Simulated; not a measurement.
# Diamond(111) ending in CH₂F: the two faces of one slab

A diamond(111) slab of 6 atomic planes whose upper face ends in CH₂F on 25 % of the surface atoms and hydrogen on the rest, and whose lower face ends in hydrogen (a = 2.522 Å in the plane for the 1 × 1 cell; the run's own cell, to which the k-points belong, is 2 × 2). Each panel weighs the states by their share in the outer region on that side and the vacuum beyond, unfolded onto the zone of the 1 × 1 surface cell. Taken from a PBE calculation by the program (a plane-wave cutoff of 420 eV and 6 × 6 × 1 k-points). Zero is the highest filled state on the path.

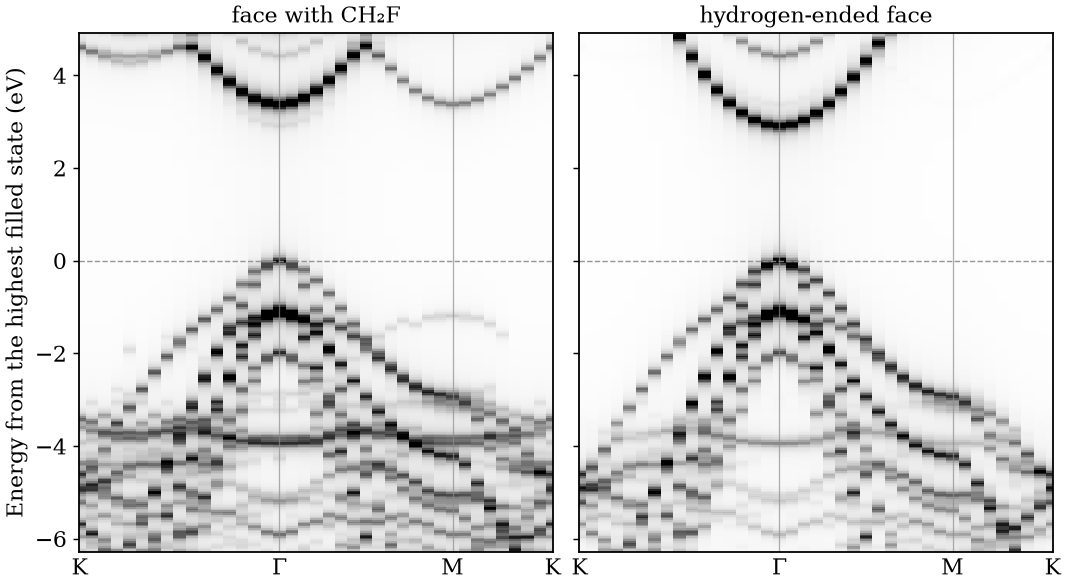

Some levels keep to one side. These, for example, have over 60 % of the weight in the outer layers of one face and under 10 % in those of the other:

| held by | point | energy (eV) | share there (%) | share at the other face (%) |
| --- | --- | --- | --- | --- |
| face with CH₂F | K | −3.41 | 90 | 1 |
| face with CH₂F | K | 4.60 | 89 | 1 |
| face with CH₂F | Γ | 3.38 | 89 | 2 |
| hydrogen-ended face | Γ | 2.91 | 85 | 2 |

The region with CH₂F holds two atomic planes of diamond and that of the other face three, so diamond's own bands carry less weight in the former. For comparison, half of the levels shown have more than 27 % of their weight in the outer layers with CH₂F and more than 30 % in those of the other face. In so thin a slab bulk bands appear as separate lines too, which reach both faces. Empty levels, the lowest ones included, can lie mostly in the vacuum beyond the atoms, which counts to the nearer face. For this picture levels are drawn 120 meV wide (full width at half height); dark means much weight. Each panel has its own colour scale. Spin–orbit coupling is left out.

Measured cost: 48 s on 8 threads of AMD EPYC 7B13 (Zen 3), shared host (SCF, states at listed k-points and DOS, PBE, H9C25F, 35 atoms, k-mesh 6×6×1, cutoff 420 eV).
